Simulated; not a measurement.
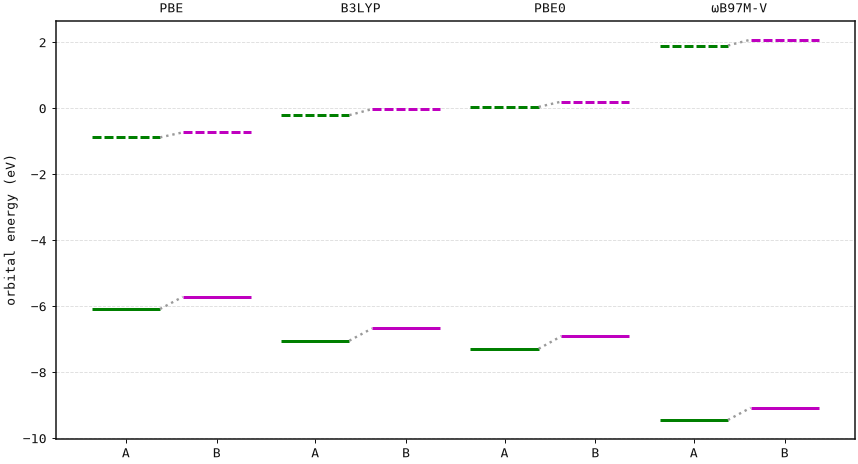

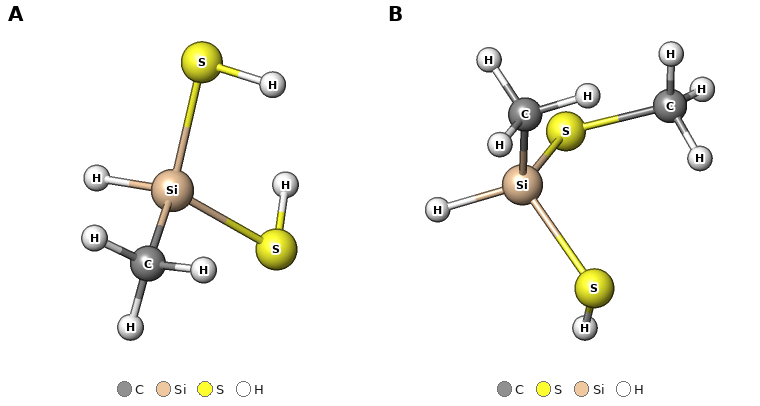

One change: A, CH₆S₂Si (SMILES C[SiH](S)S), becomes B, C₂H₈S₂Si (SMILES CS[Si@H](C)S). H on S is replaced by CH₃. HOMO (solid) and LUMO (dashed) computed in def2-TZVPP at PBE0-D4/def2-TZVP geometries, both minima by their frequencies, gas phase. Empty levels above zero depend strongly on the basis.

Q: What does the change do to HOMO and LUMO?

A: PBE: the HOMO rises by 0.37 eV, the LUMO rises by 0.15 eV, and the separation goes from 5.20 to 4.98 eV. B3LYP: the HOMO rises by 0.37 eV, the LUMO rises by 0.18 eV, and the separation goes from 6.84 to 6.65 eV. PBE0: the HOMO rises by 0.38 eV, the LUMO rises by 0.16 eV, and the separation goes from 7.33 to 7.11 eV. ωB97M-V: the HOMO rises by 0.37 eV, the LUMO rises by 0.18 eV, and the separation goes from 11.35 to 11.15 eV.

Q: Do the functionals agree on the effect?

A: They agree on the direction for both levels; the HOMO shift lies between 0.37 and 0.38 eV and the LUMO shift between 0.15 and 0.18 eV, while the separations themselves differ by up to 6.2 eV between functionals.

Caveats: one conformer of each flexible molecule.
